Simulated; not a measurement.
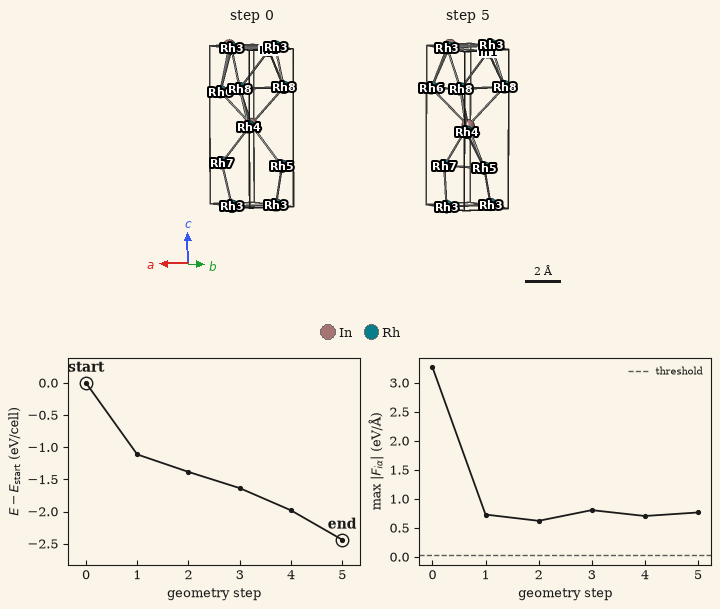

First and last geometry of a relaxation of solid InRh$_{3}$ (a generated structure, set up in P1) (coarse preliminary run), with the history of the run. The picture is a ball-and-stick view of the cell of the calculation, seen from a free direction.

Theory: DFT PBE, scalar-relativistic, plane waves, PAW. Set-up: plane-wave cutoff 420 eV; k-point mesh 8 × 4 × 4; occupations gaussian; smearing width 0.2 eV; no spin polarisation; cell and atoms relaxed; force threshold 0.025 eV/Å; at most 60 steps.

What do the curves and the structures tell?

Answer. The run was cut off at its time limit before the relaxation converged, so the last structure is only a point on the way. A Rh atom moves most relative to the cell: 0.85 Å along +a. By element the largest moves are Rh 0.85 Å, In 0.21 Å. The volume changes by −4.0 %, with a 2.832 → 2.829 Å (−0.1 %), b 5.180 → 4.959 Å (−4.3 %), c 9.107 → 9.160 Å (+0.6 %), α 89.9° → 92.5°, β 89.8° → 92.0°, γ 89.3° → 89.9°. Near-neighbour distances that change, for instance: Rh–Rh 3.789 → 2.912 Å, Rh–Rh 3.687 → 2.819 Å, Rh–Rh 3.656 → 2.825 Å, In–Rh 3.161 → 3.757 Å. New bonds form: Rh–Rh (3.66 → 2.83 Å), Rh–Rh (3.69 → 2.82 Å). The space group stays P1 (No. 1). After 5 geometry steps the energy has fallen by 2.439 eV per cell of the calculation. The largest force component goes from 3.3 to 0.76 eV/Å. Pressure: 3.96 GPa at the start and −0.94 GPa at the end.

Cost: the PBE cell relaxation behind this (8 atoms in its input) was stopped at its time limit after 9.7 min of wall time on one thread of Arm Neoverse V1, with a peak memory of 0.75 GiB. The command was `dft run input.yaml --threads 1 --pin off --max-ram 2560MiB --backend cpu --events-out ev --progress --plain --runs-dir out`. The host was shared, and the program was a development build.
